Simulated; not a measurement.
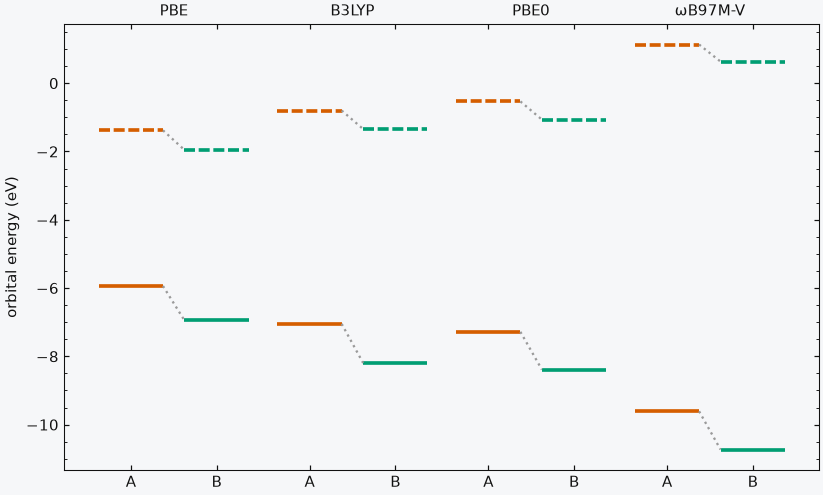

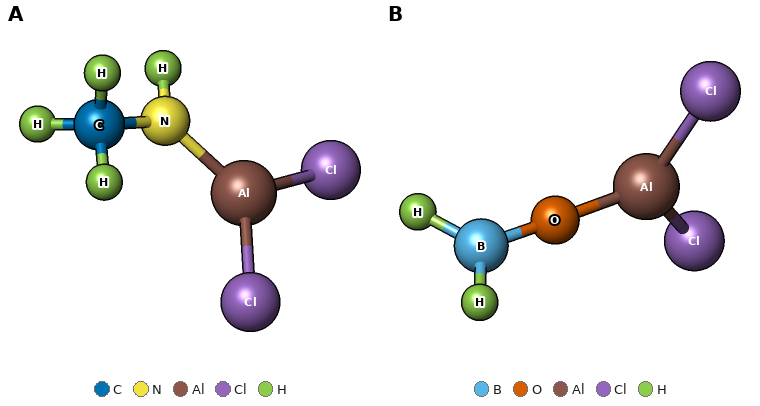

One change: A, CH₄AlCl₂N (SMILES C[NH][Al]([Cl])[Cl]), becomes B, AlBH₂OCl₂ (SMILES B[O][Al]([Cl])[Cl]). CH₄N (bound through N) on Al is replaced by BH₂O (bound through O). HOMO (solid) and LUMO (dashed) computed in def2-TZVPP at PBE0-D4/def2-TZVP geometries, both minima by their frequencies, gas phase. Empty levels above zero depend strongly on the basis.

**What does the change do to HOMO and LUMO?**

PBE: the HOMO falls by 1.01 eV, the LUMO falls by 0.57 eV, and the separation goes from 4.56 to 4.99 eV. B3LYP: the HOMO falls by 1.15 eV, the LUMO falls by 0.54 eV, and the separation goes from 6.25 to 6.85 eV. PBE0: the HOMO falls by 1.10 eV, the LUMO falls by 0.53 eV, and the separation goes from 6.75 to 7.32 eV. ωB97M-V: the HOMO falls by 1.12 eV, the LUMO falls by 0.50 eV, and the separation goes from 10.74 to 11.36 eV.

**Do the functionals agree on the effect?**

They agree on the direction for both levels; the HOMO shift lies between −1.15 and −1.01 eV and the LUMO shift between −0.57 and −0.50 eV, while the separations themselves differ by up to 6.4 eV between functionals.

Caveats: one conformer of each flexible molecule.
